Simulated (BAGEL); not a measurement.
# A workflow on SbH2I (SMILES [H][Sb]([H])[I])

Wanted: the energy (HF/ANO-RCC-MB), then a single-point energy (HF/ANO-RCC-VDZ), then a single-point energy (HF/ANO-RCC-VDZP), then a single-point energy (HF/ANO-RCC-VTZP), then the energy (HF/ANO-RCC-VQZP) of SbH2I. 

The calculation is run with BAGEL 1.2.2.

1 further run of the same task is left out (set aside as unsound or not needed).

**1. Starting point**

The species is SbH2I (4 atoms), meant as a singlet with charge 0. SMILES: `[H][Sb]([H])[I]`. Geometry: a GFN2-xTB relaxation, a rough one for these elements and not checked as a minimum.

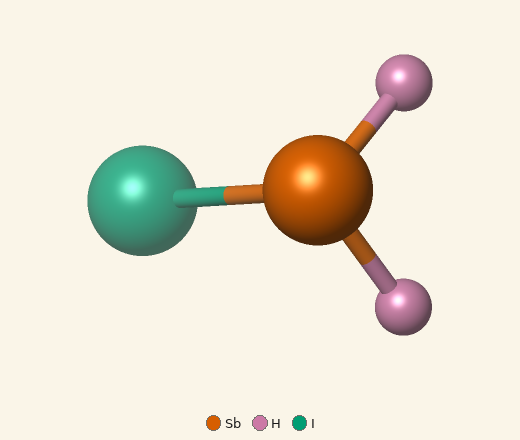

The structure, seen from a chosen angle (antimony orange, hydrogen pink, iodine teal).

**2. A single-point energy at HF/ANO-RCC-MB (DKH2, density fitting with AutoAux, property dipole) (run 1)**

The input, input.json:

```json
{ "bagel": [

{
  "title": "molecule",
  "basis": "ano-rcc-mb.json",
  "df_basis": "ano-rcc-mb-autoaux.json",
  "angstrom": "true",
  "dkh": "true",
  "geometry": [
    { "atom": "Sb", "xyz": [       0.103120,       0.190920,       0.878310 ] },
    { "atom": "H", "xyz": [       1.480610,       0.166700,      -0.122450 ] },
    { "atom": "H", "xyz": [      -0.544890,       1.386340,      -0.146150 ] },
    { "atom": "I", "xyz": [      -1.038840,      -1.743960,      -0.609710 ] }
  ]
},

{
  "title": "hf",
  "multipole": 2
},

{
  "title": "print",
  "file": "orbitals.molden",
  "orbitals": "true"
}

]}
```

The basis set ANO-RCC-MB is read from a file made from the Basis Set Exchange's data (not shown).

Started as:

```console
$ BAGEL_NUM_THREADS=1 BAGEL input.json > input.out
```

Output:

```text
* using 1 threads per process

  ===============================================================
  ===============================================================

  *** Geometry ***

  { "atom" : "Sb", "xyz" : [      0.194869,      0.360787,      1.659765 ] },
  { "atom" : "H", "xyz" : [      2.797947,      0.315017,     -0.231397 ] },
  { "atom" : "H", "xyz" : [     -1.029693,      2.619803,     -0.276183 ] },
  { "atom" : "I", "xyz" : [     -1.963123,     -3.295607,     -1.152185 ] },

  Number of auxiliary basis functions:      858

  Since a DF basis is specified, we compute 2- and 3-index integrals:
    o Being stored without compression. Storage requirement is 0.022 GB

  Number of basis functions:       56
  Number of electrons      :      106

    * METHOD: MOLECULE                             1.39

  *** RHF ***

  === Nuclear Repulsion ===
   580.2324422044

      * DIIS with orbital gradients will be used.

  === RHF iteration (ano-rcc-mb.json) ===
      0     -13588.42364405          0.00218075           0.33
      1     -13588.43754620          0.00040943           0.24
      2     -13588.43801162          0.00008134           0.19
      3     -13588.43803596          0.00001016           0.30
      4     -13588.43803645          0.00000191           0.33
      5     -13588.43803647          0.00000062           0.21
      6     -13588.43803647          0.00000012           0.22
      7     -13588.43803647          0.00000004           0.20
      8     -13588.43803647          0.00000001           0.23
    * SCF iteration converged.

    * Permanent dipole moment:
           (   -0.436403,    -0.734659,    -0.322748) a.u.

    * Permanent second moment (around the center of charge):
          Qxx   -44.197918
          Qxy     0.345427
          Qyy   -43.818828
          Qxz     0.205464
          Qyz     0.313981
          Qzz   -45.902617

    * METHOD: HF                                   3.78

    * METHOD: PRINT                                0.01

  ===============================================================
```

Run time: 5.7 s. Hardware: 1 thread of Intel Xeon Platinum 8375C at 2.90GHz (Ice Lake), shared host; peak memory 0.18 GiB.

**3. The energy at HF/ANO-RCC-VDZ (DKH2, density fitting with AutoAux, property dipole) (run 2)**

The input, job.json:

```json
{ "bagel" : [

{
  "title" : "molecule",
  "basis" : "ano-rcc-vdz.json",
  "df_basis" : "ano-rcc-vdz-autoaux.json",
  "angstrom" : true,
  "dkh" : true,
  "geometry" : [
    { "atom" : "Sb", "xyz" : [       0.103120,       0.190920,       0.878310 ] },
    { "atom" : "H", "xyz" : [       1.480610,       0.166700,      -0.122450 ] },
    { "atom" : "H", "xyz" : [      -0.544890,       1.386340,      -0.146150 ] },
    { "atom" : "I", "xyz" : [      -1.038840,      -1.743960,      -0.609710 ] }
  ]
},

{ "title" : "hf", "multipole" : 2 },

{ "title" : "print", "file" : "orbitals.molden", "orbitals" : true }

]}
```

The basis set ANO-RCC-VDZ is read from a file made from the Basis Set Exchange's data (not shown).

Started as:

```console
$ BAGEL_NUM_THREADS=1 BAGEL job.json > job.out
```

Output:

```text
* using 1 threads per process

  ===============================================================
  ===============================================================

  *** Geometry ***

  { "atom" : "Sb", "xyz" : [      0.194869,      0.360787,      1.659765 ] },
  { "atom" : "H", "xyz" : [      2.797947,      0.315017,     -0.231397 ] },
  { "atom" : "H", "xyz" : [     -1.029693,      2.619803,     -0.276183 ] },
  { "atom" : "I", "xyz" : [     -1.963123,     -3.295607,     -1.152185 ] },

  Number of auxiliary basis functions:      858

  Since a DF basis is specified, we compute 2- and 3-index integrals:
    o Being stored without compression. Storage requirement is 0.030 GB

  Number of basis functions:       66
  Number of electrons      :      106

    * METHOD: MOLECULE                             1.68

  *** RHF ***

  === Nuclear Repulsion ===
   580.2324422044

      * DIIS with orbital gradients will be used.

  === RHF iteration (ano-rcc-vdz.json) ===
      0     -13588.42260515          0.00865925           0.26
      1     -13588.47038875          0.00226743           0.23
      2     -13588.47383501          0.00041565           0.27
      3     -13588.47401371          0.00007071           0.33
      4     -13588.47402332          0.00001950           0.32
      5     -13588.47402439          0.00000513           0.32
      6     -13588.47402447          0.00000102           0.32
      7     -13588.47402448          0.00000040           0.57
      8     -13588.47402448          0.00000010           0.61
      9     -13588.47402448          0.00000003           0.37
     10     -13588.47402448          0.00000001           0.42
    * SCF iteration converged.

    * Permanent dipole moment:
           (   -0.558354,    -0.944741,    -0.624708) a.u.

    * Permanent second moment (around the center of charge):
          Qxx   -42.988064
          Qxy     0.077388
          Qyy   -42.890709
          Qxz     0.263963
          Qyz     0.409566
          Qzz   -44.604013

    * METHOD: HF                                   5.48

    * METHOD: PRINT                                0.01

  ===============================================================
```

Wall time 7.5 s (1 thread of Intel Xeon Platinum 8375C at 2.90GHz (Ice Lake), shared host); peak memory 0.2 GiB.

Runs 3 to 4 aren't shown in full; the table further down has their settings and results.

**4. The energy at HF/ANO-RCC-VQZP (DKH2, density fitting with AutoAux, property dipole) (run 5)**

The input, calc.json:

```json
{ "bagel" : [

{
  "title" : "molecule",
  "basis" : "ano-rcc-vqzp.json",
  "df_basis" : "ano-rcc-vqzp-autoaux.json",
  "angstrom" : "true",
  "dkh" : "true",
  "geometry" : [
    { "atom" : "Sb", "xyz" : [       0.103120,       0.190920,       0.878310 ] },
    { "atom" : "H", "xyz" : [       1.480610,       0.166700,      -0.122450 ] },
    { "atom" : "H", "xyz" : [      -0.544890,       1.386340,      -0.146150 ] },
    { "atom" : "I", "xyz" : [      -1.038840,      -1.743960,      -0.609710 ] }
  ]
},

{ "title" : "hf", "multipole" : 2 },

{ "title" : "print", "file" : "orbitals.molden", "orbitals" : "true" }

]}
```

The basis set ANO-RCC-VQZP is read from a file made from the Basis Set Exchange's data (not shown).

Started as:

```console
$ BAGEL_NUM_THREADS=1 BAGEL calc.json > calc.out
```

Output:

```text
* using 1 threads per process

  ===============================================================
  ===============================================================

  *** Geometry ***

  { "atom" : "Sb", "xyz" : [      0.194869,      0.360787,      1.659765 ] },
  { "atom" : "H", "xyz" : [      2.797947,      0.315017,     -0.231397 ] },
  { "atom" : "H", "xyz" : [     -1.029693,      2.619803,     -0.276183 ] },
  { "atom" : "I", "xyz" : [     -1.963123,     -3.295607,     -1.152185 ] },

  Number of auxiliary basis functions:     1390

  Since a DF basis is specified, we compute 2- and 3-index integrals:
    o Being stored without compression. Storage requirement is 0.673 GB

  Number of basis functions:      246
  Number of electrons      :      106

    * METHOD: MOLECULE                            11.72

  *** RHF ***

  === Nuclear Repulsion ===
   580.2324422044

      * DIIS with orbital gradients will be used.

  === RHF iteration (ano-rcc-vqzp.json) ===
      0     -13588.25152706          0.01464564           4.45
      1     -13588.45412546          0.00787831           4.29
      2     -13588.54045780          0.00052404           4.00
      3     -13588.54131187          0.00025897           3.82
      4     -13588.54150754          0.00005946           4.19
      5     -13588.54153920          0.00001875           2.91
      6     -13588.54154280          0.00000676           2.85
      7     -13588.54154326          0.00000300           3.18
      8     -13588.54154335          0.00000139           3.70
      9     -13588.54154337          0.00000059           3.31
     10     -13588.54154338          0.00000030           3.45
     11     -13588.54154338          0.00000011           3.77
     12     -13588.54154338          0.00000005           3.77
     13     -13588.54154338          0.00000002           3.86
     14     -13588.54154338          0.00000001           3.96
     15     -13588.54154338          0.00000001           4.02
    * SCF iteration converged.

    * Permanent dipole moment:
           (   -0.380142,    -0.645252,    -0.520767) a.u.

    * Permanent second moment (around the center of charge):
          Qxx   -41.847956
          Qxy     0.527262
          Qyy   -41.249963
          Qxz     0.652960
          Qyz     1.081364
          Qzz   -42.665139

    * METHOD: HF                                  69.86

    * METHOD: PRINT                                0.13

  ===============================================================
```

Run time: 83 s. Hardware: 1 thread of Intel Xeon Platinum 8375C at 2.90GHz (Ice Lake), shared host; peak memory 1.5 GiB.

**5. Overview of the runs**

```tsv
run	level	energy (Eh)	dipole moment (D)	HOMO energy (eV)	LUMO energy (eV)	wall time
1	HF/ANO-RCC-MB (DKH2, density fitting with AutoAux, property dipole)	-13588.438036	2.32	-9.97	0.56	5.7 s
2	HF/ANO-RCC-VDZ (DKH2, density fitting with AutoAux, property dipole)	-13588.474024	3.21	-9.70	0.52	7.5 s
3	HF/ANO-RCC-VDZP (DKH2, density fitting with AutoAux, property dipole)	-13588.523653	2.70	-9.53	0.93	25 s
4	HF/ANO-RCC-VTZP (DKH2, density fitting with AutoAux, property dipole)	-13588.539400	2.40	-9.52	0.73	48 s
5	HF/ANO-RCC-VQZP (DKH2, density fitting with AutoAux, property dipole)	-13588.541543	2.32	-9.51	0.63	83 s
```

Convergence of the total energy of singlet SbH2I with the basis set, against the last point:

```tsv
basis set	from the last (mEh)	wall time
ANO-RCC-MB	+103.507	5.7 s
ANO-RCC-VDZ	+67.519	7.5 s
ANO-RCC-VDZP	+17.891	25 s
ANO-RCC-VTZP	+2.143	48 s
ANO-RCC-VQZP	+0.000	83 s
```

Convergence of the dipole moment of singlet SbH2I with the basis set, against the last point:

```tsv
basis set	from the last (D)	wall time
ANO-RCC-MB	+0.0032	5.7 s
ANO-RCC-VDZ	+0.8911	7.5 s
ANO-RCC-VDZP	+0.3840	25 s
ANO-RCC-VTZP	+0.0804	48 s
ANO-RCC-VQZP	+0.0000	83 s
```

**6. Summary of results**

```
                             quantity            value
 run 5, HF/ANO-RCC-VQZP: total energy  -13588.54154 Eh
run 5, HF/ANO-RCC-VQZP: dipole moment           2.32 D
  run 5, HF/ANO-RCC-VQZP: HOMO energy         -9.51 eV
  run 5, HF/ANO-RCC-VQZP: LUMO energy          0.63 eV
run 5, HF/ANO-RCC-VQZP: HOMO–LUMO gap         10.14 eV
```

**Reading.** For the total energy of singlet SbH2I to stay within 10 mEh of the last point, ANO-RCC-VTZP is the first point of the series from which all later ones do (48 s against 83 s). For the dipole moment of singlet SbH2I to stay within 0.1 D of the last point, ANO-RCC-VTZP is the first point of the series from which all later ones do (48 s against 83 s). The dipole moment (its size) runs from 2.32 D (HF/ANO-RCC-VQZP) to 3.21 D (HF/ANO-RCC-VDZ). The HOMO–LUMO gap runs from 10.14 eV (HF/ANO-RCC-VQZP) to 10.53 eV (HF/ANO-RCC-MB). In run 1 the basis is minimal, so the values are rough. All runs together took 2.8 min, the longest 83 s.
